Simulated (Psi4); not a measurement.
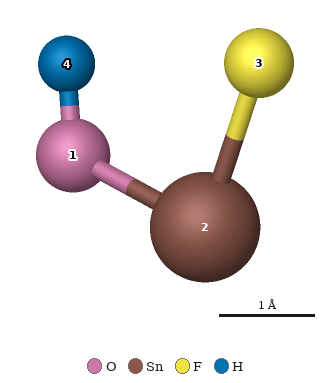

*The structure as given in the input (ball-and-stick view, seen at a tilt; atoms are numbered from 1 in the order of the input). Sticks mark near contacts.*

**Run report: SnHOF, frequency calculation (part 1 of 2)**

System: SnHOF.
Method: PBE0/def2-TZVP, RKS, dispersion D4 (Psi4 1.11).

The run did not end well. The geometry was optimised with PBE0/def2-TZVP.

## Input (input.in)
```
memory 3300 mb

molecule m {
  0 1
  O     -0.979330     0.255081    -0.523480
  Sn    -0.084318    -1.264539     0.339472
  F      1.535170    -0.266389     0.769857
  H     -0.456191     1.063496    -0.530896
  symmetry c1
}

set {
  scf_type                   df
  rotational_symmetry_number 1
}

energy_value, wavefunction = frequencies('pbe0-d4/def2-TZVP', return_wfn=True)
```

Launch command:
```bash
psi4 -i input.in -o input.out -n 2
```

## The program's output
```
Psi4 1.11 release

         ----------------------------------------------------------
                                   FINDIF
         ----------------------------------------------------------

  Using finite-differences of gradients to determine vibrational frequencies and
  normal modes. Resulting frequencies are only valid at stationary points.
    Generating geometries for use with 3-point formula.
    Displacement size will be 5.00e-03.
    Number of atoms is 4.
    Number of irreps is 1.
    Number of SALCs is 9.
    Translations projected? 1. Rotations projected? 0.
    Index of SALCs per irrep:
      1 :  0  1  2  3  4  5  6  7  8
    Number of SALCs per irrep:
      Irrep 1: 9
    Number of geometries (including reference) is 19.
    Number of displacements per irrep:
      Irrep 1: 18
 19 displacements needed ...

  //>>>>>>>>>>>>>>>>>>>>>>>>>>>>>>>>>>>//
  //    FiniteDifference Computations  //
  //<<<<<<<<<<<<<<<<<<<<<<<<<<<<<<<<<<<//

    -----------------------------------------------------------------------
                               Psi4 1.11 release

    h
    h
    h

    -----------------------------------------------------------------------

gradient() will perform analytic gradient computation.

   => Loading Basis Set <=

    Name: DEF2-TZVP
    Role: ORBITAL
    Keyword: BASIS

    !!!  WARNING: ECP capability is in beta. Please check occupations closely.  !!!

   => PBE0-D4(BJ,EEQ)ATM: Empirical Dispersion <=

        a1 =       0.400856
        a2 =       5.029288
       alp =      16.000000
        s6 =       1.000000
        s8 =       1.200655
        s9 =       1.000000
        ga =       3.000000
        gc =       2.000000
        wf =       6.000000

         ---------------------------------------------------------
                                   SCF
                              RKS Reference
                        2 Threads,   3147 MiB Core
         ---------------------------------------------------------

  ==> Geometry <==

    Molecular point group: c1
    Full point group: C1

    Geometry (in Bohr), charge = 0, multiplicity = 1:

       Center              X                  Y                   Z               Mass
    ------------   -----------------  -----------------  -----------------  -----------------
         O           -1.886202294235     2.318751366880    -1.551914390330    15.994914619570
         SN          -0.194874735237    -0.552914247888     0.078828549086   119.902201630000
         F            2.865514048229     1.333315884238     0.892138327591    18.998403162730
         H           -0.897612858689     3.846434312592    -1.565928599276     1.007825032230

  Running in c1 symmetry.

  Rotational constants: A =      0.32822  B =      0.22885  C =      0.13483 [cm^-1]
  Rotational constants: A =   9839.64418  B =   6860.70988  C =   4042.24628 [MHz]
  Nuclear repulsion =  125.182304470283157

  Charge       = 0
  Multiplicity = 1
  Electrons    = 40
  Nalpha       = 20
  Nbeta        = 20

  ==> Algorithm <==

  SCF Algorithm Type is DF.
  DIIS enabled.
  MOM disabled.
  Fractional occupation disabled.
  Guess Type is SAD.
  Energy threshold   = 1.00e-08
  Density threshold  = 1.00e-08
  Integral threshold = 1.00e-12

  ==> Primary Basis <==

  Basis Set: DEF2-TZVP
    Blend: DEF2-TZVP
    Number of shells: 42
    Number of basis functions: 118
    Number of Cartesian functions: 137
    Spherical Harmonics?: true
    Max angular momentum: 3

  Core potential: DEF2-TZVP
    Number of shells: 4
    Number of ECP primitives: 18
    Number of ECP core electrons: 28
    Max angular momentum: 3

  ==> DFT Potential <==

   => LibXC <=

    Version 7.1.2

   => Composite Functional: PBE0-D4BJEEQATM <=

    PBE0-d4bjeeqatm Hyb-GGA Exchange-Correlation Functional

    Deriv               =              1
    GGA                 =           TRUE
    Meta                =          FALSE

    Exchange Hybrid     =           TRUE
    MP2 Hybrid          =          FALSE

   => Exchange Functionals <=

    0.7500   Perdew, Burke & Ernzerhof

   => Exact (HF) Exchange <=

    0.2500               HF

   => Correlation Functionals <=

    1.0000   Perdew, Burke & Ernzerhof

   => LibXC Density Thresholds  <==

    XC_HYB_GGA_XC_PBEH:  1.00E-15

   => Molecular Quadrature <=

    Radial Scheme          =       TREUTLER
    Pruning Scheme         =           NONE
    Nuclear Scheme         =       TREUTLER

    Blocking Scheme        =         OCTREE
    BS radius alpha        =              1
    Pruning alpha          =              1
    Radial Points          =             75
    Spherical Points       =            302
    Total Points           =          87571
    Total Blocks           =            718
    Max Points             =            256
    Max Functions          =            116
    Weights Tolerance      =       1.00E-15

   => Loading Basis Set <=

    Name: (DEF2-TZVP AUX)
    Role: JKFIT
    Keyword: DF_BASIS_SCF

  ==> Integral Setup <==

  DFHelper Memory: AOs need 0.045 GiB; user supplied 2.074 GiB.
  SCF_SUBTYPE=INCORE selected. In-core MEM_DF algorithm will be used.
  Using in-core AOs.

  ==> MemDFJK: Density-Fitted J/K Matrices <==

    J tasked:                   Yes
    K tasked:                   Yes
    wK tasked:                   No
    Memory [MiB]:              2123
    Algorithm:                 Core
    Schwarz Cutoff:           1E-12
    Mask sparsity (%):       1.7667
    Fitting Condition:        1E-10

   => Auxiliary Basis Set <=

  Basis Set: (DEF2-TZVP AUX)
    Blend: DEF2-UNIVERSAL-JKFIT
    Number of shells: 102
    Number of basis functions: 390
    Number of Cartesian functions: 515
    Spherical Harmonics?: true
    Max angular momentum: 5

  Cached 100.0% of DFT collocation blocks in 0.231 [GiB].

  Minimum eigenvalue in the overlap matrix is 3.6710297533E-03.
  Reciprocal condition number of the overlap matrix is 6.9877443585E-04.
    Using symmetric orthogonalization.

  ==> Pre-Iterations <==

  SCF Guess: Superposition of Atomic Densities via on-the-fly atomic UHF (no occupation information).

 WARNING: Atomic UHF is not converging! Try casting from a smaller basis or call Rob at CCMST.
   -------------------------
    Irrep   Nso     Nmo
   -------------------------
     A        118     118
   -------------------------
    Total     118     118
   -------------------------

  ==> Iterations <==

                           Total Energy        Delta E     RMS |[F,P]|

   @DF-RKS iter SAD:  -388.18215072874779   -3.88182e+02   0.00000e+00
   @DF-RKS iter   1:  -389.57865429408696   -1.39650e+00   8.73248e-03 DIIS/ADIIS
   @DF-RKS iter   2:  -388.04737034437579    1.53128e+00   1.71205e-02 DIIS/ADIIS
   @DF-RKS iter   3:  -389.89526186215471   -1.84789e+00   3.43505e-03 DIIS/ADIIS
   @DF-RKS iter   4:  -389.94884884760023   -5.35870e-02   1.48080e-03 DIIS/ADIIS
   @DF-RKS iter   5:  -389.95573673218809   -6.88788e-03   7.34535e-04 DIIS/ADIIS
   @DF-RKS iter   6:  -389.95800183538830   -2.26510e-03   1.17916e-04 DIIS/ADIIS
   @DF-RKS iter   7:  -389.95808111399634   -7.92786e-05   2.75035e-05 DIIS
   @DF-RKS iter   8:  -389.95808499024014   -3.87624e-06   4.77693e-06 DIIS
   @DF-RKS iter   9:  -389.95808510227454   -1.12034e-07   8.81321e-07 DIIS
   @DF-RKS iter  10:  -389.95808510665080   -4.37626e-09   1.30704e-07 DIIS
   @DF-RKS iter  11:  -389.95808510677017   -1.19371e-10   6.08231e-08 DIIS
   @DF-RKS iter  12:  -389.95808510678972   -1.95541e-11   2.01685e-08 DIIS
   @DF-RKS iter  13:  -389.95808510679200   -2.27374e-12   3.22736e-09 DIIS
  Energy and wave function converged.

  ==> Post-Iterations <==

   Electrons on quadrature grid:
      Ntotal   =   39.9999923401 ; deviation = -7.660e-06

    Orbital Energies [Eh]
    ---------------------

    Doubly Occupied:

       1A    -24.706237     2A    -19.196412     3A     -5.163922
       4A     -3.502194     5A     -3.494858     6A     -3.490572
       7A     -1.155900     8A     -1.077767     9A     -1.063503
      10A     -1.059737    11A     -1.053926    12A     -1.047390
      13A     -0.974949    14A     -0.526637    15A     -0.457316
      16A     -0.395585    17A     -0.392776    18A     -0.356332
      19A     -0.331848    20A     -0.299379

    Virtual:

      21A     -0.085678    22A     -0.018180    23A      0.004918
      24A      0.091696    25A      0.107304    26A      0.128390
      27A      0.147697    28A      0.211795    29A      0.215875
      30A      0.220222    31A      0.233118    32A      0.261621
      33A      0.304832    34A      0.430516    35A      0.519070
      36A      0.527484    37A      0.597459    38A      0.622011
      39A      0.659133    40A      0.681368    41A      0.686186
      42A      0.689783    43A      0.695741    44A      0.713626
      45A      0.755890    46A      0.774249    47A      0.815129
      48A      0.821784    49A      0.839708    50A      0.970623
      51A      0.978212    52A      1.015059    53A      1.093299
      54A      1.094783    55A      1.127007    56A      1.148876
      57A      1.244068    58A      1.312037    59A      1.530214
      60A      1.659792    61A      1.774016    62A      1.905917
      63A      2.011614    64A      2.013311    65A      2.101883
      66A      2.126190    67A      2.159233    68A      2.193469
      69A      2.295132    70A      2.311459    71A      2.331521
      72A      2.334028    73A      2.382359    74A      2.416314
      75A      2.425924    76A      2.510460    77A      2.605837
      78A      2.666906    79A      2.669423    80A      2.832059
      81A      3.079975    82A      3.284725    83A      3.302721
      84A      3.383292    85A      3.614862    86A      3.790379
      87A      4.005190    88A      5.141588    89A      5.157570
      90A      5.188895    91A      5.221438    92A      5.417766
      93A      5.458549    94A      6.198723    95A      6.360114
      96A      6.449407    97A      6.476115    98A      6.747318
      99A      6.932615   100A      6.933792   101A      6.938120
     102A      6.938711   103A      6.942570   104A      6.954464
     105A      6.958165   106A      7.001697   107A      8.347669
     108A      8.354494   109A      8.474069   110A      8.502622
     111A      8.730943   112A     36.196606   113A     36.762342
     114A     36.917696   115A     36.985067   116A     43.477192
     117A     56.932908   118A    113.566970

    Final Occupation by Irrep:
              A
    DOCC [    20 ]
    NA   [    20 ]
    NB   [    20 ]

  @DF-RKS Final Energy:  -389.95808510679200

   => Energetics <=

    Nuclear Repulsion Energy =            125.1823044702831567
    One-Electron Energy =                -870.7218618049494125
    Two-Electron Energy =                 384.0247988174366469
    DFT Exchange-Correlation Energy =     -28.4414302762028584
    Empirical Dispersion Energy =          -0.0018963133595324
    VV10 Nonlocal Energy =                  0.0000000000000000
    Total Energy =                       -389.9580851067919980

Computation Completed

Properties will be evaluated at   0.000000,   0.000000,   0.000000 [a0]

Properties computed using the SCF density matrix

 Multipole Moments:

 ------------------------------------------------------------------------------------
     Multipole            Electronic (a.u.)      Nuclear  (a.u.)        Total (a.u.)
 ------------------------------------------------------------------------------------

 L = 1.  Multiply by 2.5417464519 to convert [e a0] to [Debye]
 Dipole X            :         -5.8210443            5.5151510           -0.3058933
 Dipole Y            :        -22.8725512           22.2321748           -0.6403765
 Dipole Z            :          4.2729925           -4.2177707            0.0552218
 Magnitude           :                                                    0.7118302

 ------------------------------------------------------------------------------------

	total time  =         23 seconds =       0.38 minutes

         ------------------------------------------------------------
                                   SCF GRAD
         ------------------------------------------------------------

  ==> Geometry <==

    Molecular point group: c1
    Full point group: C1

    Geometry (in Bohr), charge = 0, multiplicity = 1:

       Center              X                  Y                   Z               Mass
    ------------   -----------------  -----------------  -----------------  -----------------
         O           -1.886202294235     2.318751366880    -1.551914390330    15.994914619570
         SN          -0.194874735237    -0.552914247888     0.078828549086   119.902201630000
         F            2.865514048229     1.333315884238     0.892138327591    18.998403162730
         H           -0.897612858689     3.846434312592    -1.565928599276     1.007825032230

  Nuclear repulsion =  125.182304470283157

  ==> Basis Set <==

  Basis Set: DEF2-TZVP
    Blend: DEF2-TZVP
    Number of shells: 42
    Number of basis functions: 118
    Number of Cartesian functions: 137
    Spherical Harmonics?: true
    Max angular momentum: 3

  Core potential: DEF2-TZVP
    Number of shells: 4
    Number of ECP primitives: 18
    Number of ECP core electrons: 28
    Max angular momentum: 3

  ==> DFJKGrad: Density-Fitted SCF Gradients <==

    Gradient:                    1
    J tasked:                  Yes
    K tasked:                  Yes
    wK tasked:                  No
    Integrals threads:           2
    Memory [MiB]:             2360
    Schwarz Cutoff:          1E-12
    Fitting Condition:       1E-10

   => Auxiliary Basis Set <=

  Basis Set: (DEF2-TZVP AUX)
    Blend: DEF2-UNIVERSAL-JKFIT
    Number of shells: 102
    Number of basis functions: 390
    Number of Cartesian functions: 515
    Spherical Harmonics?: true
    Max angular momentum: 5

   => Molecular Quadrature <=

    Radial Scheme          =       TREUTLER
    Pruning Scheme         =           NONE
    Nuclear Scheme         =       TREUTLER

    Blocking Scheme        =         OCTREE
    BS radius alpha        =              1
    Pruning alpha          =              1
    Radial Points          =             75
    Spherical Points       =            302
    Total Points           =          87571
    Total Blocks           =            718
    Max Points             =            256
    Max Functions          =            116
    Weights Tolerance      =       1.00E-15

  -Total Gradient:
     Atom            X                  Y                   Z
    ------   -----------------  -----------------  -----------------
       1        0.000031688183     0.000028596326     0.000001928172
       2       -0.000082165990    -0.000029257062    -0.000026207143
       3        0.000004088846    -0.000055556868     0.000017255893
       4        0.000030409441     0.000006554860     0.000014782338

	total time  =          5 seconds =       0.08 minutes

    Psi4 run time: 0:00:28.64

    -----------------------------------------------------------------------
                               Psi4 1.11 release

    h
    h
    h

    -----------------------------------------------------------------------

gradient() will perform analytic gradient computation.

  ==> Geometry <==

    Molecular point group: c1
    Full point group: C1

    Geometry (in Bohr), charge = 0, multiplicity = 1:

       Center              X                  Y                   Z               Mass
    ------------   -----------------  -----------------  -----------------  -----------------
         O           -1.887386625697     2.318751366880    -1.551914390330    15.994914619570
         SN          -0.194739337530    -0.552914247888     0.078828549086   119.902201630000
         F            2.865649445936     1.333315884238     0.892138327591    18.998403162730
         H           -0.897477460982     3.846434312592    -1.565928599276     1.007825032230

[... cut ...]
 Dipole Y            :        -22.8736708           22.2347110           -0.6389597
 Dipole Z            :          4.2730381           -4.2177707            0.0552674
 Magnitude           :                                                    0.7106140

 ------------------------------------------------------------------------------------

	total time  =         21 seconds =       0.35 minutes
```

Time and hardware: the Psi4 run behind this (4 atoms in its input) was stopped at its time limit after 8.2 min of wall time on 2 threads of AMD EPYC (Zen 3). The host was shared, so the time is rough.
